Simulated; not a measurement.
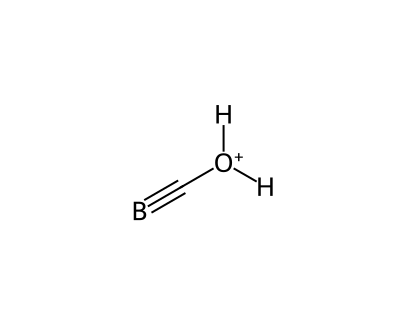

The species has charge +1 and is a spin singlet. The computed structure is the end point of a PBE0-D4/def2-TZVP optimisation. No frequency run is at hand to confirm it as a minimum. Method: RKS PBE0-D4/def2-TZVPP.

Give the HOMO–LUMO gap at this level.

2.84 eV.

Estimate the HOMO energy (Kohn–Sham orbital).

−13.41 eV.

The PBE0-D4/def2-TZVPP run behind this (5 atoms in its input) took 0.9 s of wall time on 2 threads of Arm Neoverse V1. The host was shared, and the program was a development build.
